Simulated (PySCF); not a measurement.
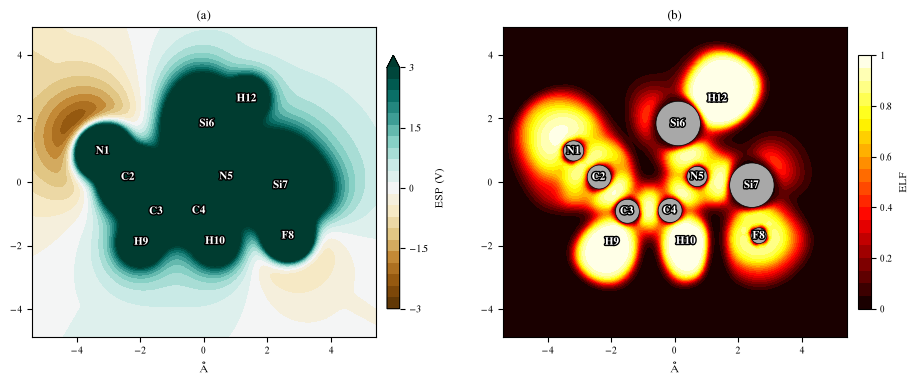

C3H7FN2Si2 (SMILES N#C/C=C\N([SiH3])[SiH2]F). (a) electrostatic potential; (b) electron localisation function on the plane of atoms N5, Si7 and F8. Grey discs cover the atomic cores in the ELF map.

Geometry: GFN2-xTB.

These are results of CAM-B3LYP/def2-SVPD, SCF density, gas phase in PySCF 2.14.0, not measurements.

```xyz
15

N     1.1038    3.2726    0.4135
C     1.3878    2.1595    0.3369
C     1.8464    0.8429    0.2593
C     1.1311   -0.2824    0.0826
N    -0.2189   -0.4383   -0.0665
Si   -1.3297    0.9393   -0.0440
Si   -0.8765   -2.0413   -0.2800
F     0.3622   -3.0624   -0.2588
H     2.9204    0.7503    0.3581
H     1.6922   -1.2075    0.0529
H    -1.0032    1.7920   -1.1785
H    -2.6369    0.3077   -0.2306
H    -1.2436    1.5568    1.2724
H    -1.6873   -2.4084    0.8656
H    -1.4524   -2.1728   -1.6049
```

### Interpret the plot.

Atoms in the plane: N, C, Si, F and H. C–N (1.15 Å): the ELF peaks at about 0.85 between the atoms (a multiple bond). C–C (1.35 Å): the ELF peaks at about 0.95 between the atoms: a short, multiple covalent bond. Si–F (1.61 Å): the ELF peaks at about 0.85 in the valence shell of F, 0.6 Å from its nucleus, and is about 0.50 at the midpoint. Si–N (1.75 Å): the ELF peaks at about 0.90 between the atoms, as expected for a shared but strongly polarised pair. C–H (1.08 Å): the ELF climbs to about 1 towards the hydrogen, as it does in any bond to H: an ordinary covalent bond to hydrogen. The ELF also peaks beside F8 and N1, away from the bonds: lone-pair regions. Outside the dense part of the molecule the potential is most negative (−2.3 V) near N1.

Time and hardware: the TDDFT CAM-B3LYP/def2-SVPD run behind this (15 atoms in its input) took 2.8 min of wall time on one thread of AMD EPYC, with a peak memory of 1 GiB. The host was shared with other jobs.
